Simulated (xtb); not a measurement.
# C2H5NO (Acetaldoxime): GFN2-xTB (hess scc accuracy 0.05)

Aim: the harmonic vibrations of C2H5NO (Acetaldoxime). 

Program for the calculation: xtb 6.7.1 later snapshot.

6 further runs of the same task are left out: 6 set aside as unsound or not needed.

## Step 1: The system as given

The species is C2H5NO (9 atoms), meant as a singlet with charge 0. As SMILES, `C/C=N/O`. The shape was relaxed beforehand at GFN2-xTB. This is one conformer, not always the lowest.

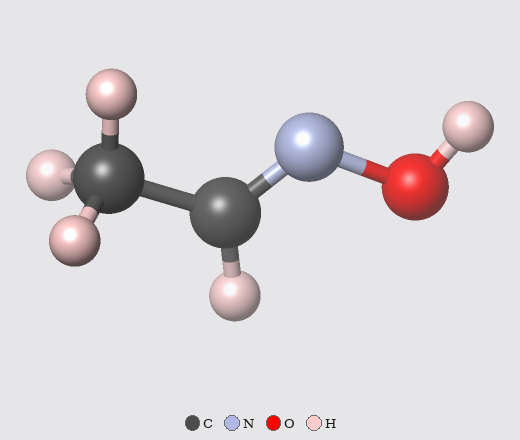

The structure, seen from a chosen angle (carbon dark grey, nitrogen light blue, oxygen red, hydrogen pink).

## Step 2: Vibrational wavenumbers at GFN2-xTB (hess scc accuracy 0.05)

xcontrol

```
$hess
   sccacc=0.05
$end
```

geom.xyz

```xyz
9

C     -0.99959     0.59076     0.69124
C     -0.18165    -0.22735    -0.23806
N      1.07491    -0.14286    -0.20828
O      1.75800    -0.94922    -1.11818
H     -1.61025    -0.06036     1.31522
H     -0.35683     1.19975     1.32002
H     -1.67044     1.23376     0.12315
H     -0.70546    -0.88843    -0.93070
H      2.69133    -0.75605    -0.95442
```

The run is started by

```console
$ xtb geom.xyz --gfn2 -c 0 -I xcontrol --hess > out.txt
```

Log:

```text
* xtb version 6.7.1
[...]
          :  # basis functions                  21          :
[...]
          :  # electrons                        24          :
[...]
          :  Hamiltonian                  GFN2-xTB          :
[...]
          :  net charge                          0          :
          :  unpaired electrons                  0          :
[...]
   *** convergence criteria satisfied after 10 iterations ***
[...]
         ::                     SUMMARY                     ::
         :::::::::::::::::::::::::::::::::::::::::::::::::::::
         :: total energy             -13.750778950225 Eh    ::
         :: gradient norm              0.000077291074 Eh/a0 ::
         :: HOMO-LUMO gap              4.356215111111 eV    ::
         ::.................................................::
         :: SCC energy               -13.901446101411 Eh    ::
         :: -> isotropic ES            0.023109466843 Eh    ::
         :: -> anisotropic ES         -0.003529681165 Eh    ::
         :: -> anisotropic XC          0.012330758653 Eh    ::
         :: -> dispersion             -0.003279487368 Eh    ::
         :: repulsion energy           0.150667151186 Eh    ::
         :: add. restraining           0.000000000000 Eh    ::
         :: total charge              -0.000000000000 e     ::
         :::::::::::::::::::::::::::::::::::::::::::::::::::::
[...]
        12        2.0000           -0.3895692             -10.6007 (HOMO)
        13                         -0.2294808              -6.2445 (LUMO)
[...]
     #   Z          covCN         q      C6AA      α(0)
     1   6          3.761    -0.116    22.761     6.801
     2   6          2.820     0.069    26.449     8.427
     3   7          1.833    -0.117    24.311     7.307
     4   8          1.726    -0.357    20.016     6.041
     5   1          0.925     0.060     2.195     2.317
     6   1          0.925     0.064     2.149     2.293
     7   1          0.925     0.060     2.196     2.317
     8   1          0.924     0.027     2.637     2.539
     9   1          0.805     0.309     0.693     1.308
[...]
     #   Z sym  total        # sym  WBO       # sym  WBO       # sym  WBO
 ---------------------------------------------------------------------------
     1   6      3.995 --     2      1.041     6      0.983     7      0.964
                             5      0.964
     2   6      3.976 --     3      1.872     1      1.041     8      0.949
     3   7      2.991 --     2      1.872     4      1.027
     4   8      2.059 --     3      1.027     9      0.895
     5   1      0.996 --     1      0.964
     6   1      0.996 --     1      0.983
     7   1      0.996 --     1      0.964
     8   1      0.999 --     2      0.949
     9   1      0.904 --     4      0.895
 ---------------------------------------------------------------------------
[...]
molecular dipole:
                 x           y           z       tot (Debye)
 q only:       -0.108       0.306       0.338
   full:       -0.240       0.209       0.239       1.012
molecular quadrupole (traceless):
[...]
 projected vibrational frequencies (cm⁻¹)
eigval :       -0.00     0.00     0.00     0.00     0.00     0.00
Molecule has the following symmetry elements: (sigma)
It seems to be the Cs point group
eigval :      170.89   281.49   284.26   406.04   530.40   887.45
eigval :      936.91  1033.20  1091.38  1134.10  1214.79  1337.26
eigval :     1391.18  1461.25  1462.24  1733.13  2945.30  3007.11
eigval :     3019.78  3062.49  3503.02
 reduced masses (amu)
[...]
         ::                  THERMODYNAMIC                  ::
         :::::::::::::::::::::::::::::::::::::::::::::::::::::
         :: total free energy         -13.707283792114 Eh   ::
         ::.................................................::
         :: total energy              -13.750778950317 Eh   ::
         :: zero point energy           0.070380992171 Eh   ::
         :: G(RRHO) w/o ZPVE           -0.026885833968 Eh   ::
         :: G(RRHO) contrib.            0.043495158203 Eh   ::
         :::::::::::::::::::::::::::::::::::::::::::::::::::::
[...]
          | TOTAL ENERGY              -13.750778950317 Eh   |
          | TOTAL ENTHALPY            -13.674393296615 Eh   |
          | TOTAL FREE ENERGY         -13.707283792114 Eh   |
          | GRADIENT NORM               0.000075762310 Eh/α |
[...]
```

Standard error:

```text
normal termination of xtb
```

Wall time 0.13 s (1 thread of Arm Neoverse V1, shared host).

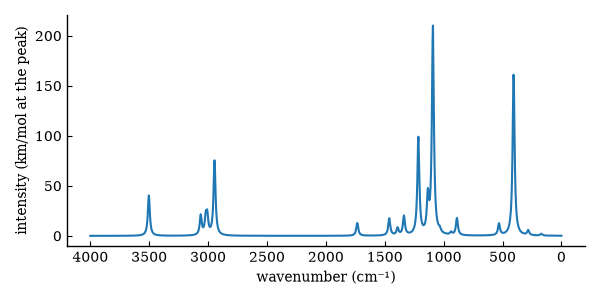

Harmonic infrared spectrum, unscaled, lines broadened by 10 cm⁻¹.

## Step 3: Outcome

Level: GFN2-xTB (hess scc accuracy 0.05).

```
                      quantity         value
                  total energy  -13.75078 Eh
                 dipole moment        1.01 D
                   HOMO energy     -10.60 eV
                   LUMO energy      -6.24 eV
                 HOMO–LUMO gap       4.36 eV
             dispersion energy  -8.61 kJ/mol
mean polarisability (D4 model)    39.3 bohr³
    lowest harmonic wavenumber      171 cm⁻¹
   highest harmonic wavenumber     3503 cm⁻¹
             zero-point energy  184.8 kJ/mol
```

All 21 modes are real, so the shape is a minimum at this level. Mulliken charges run from -0.36 on O4 to +0.31 on H9.
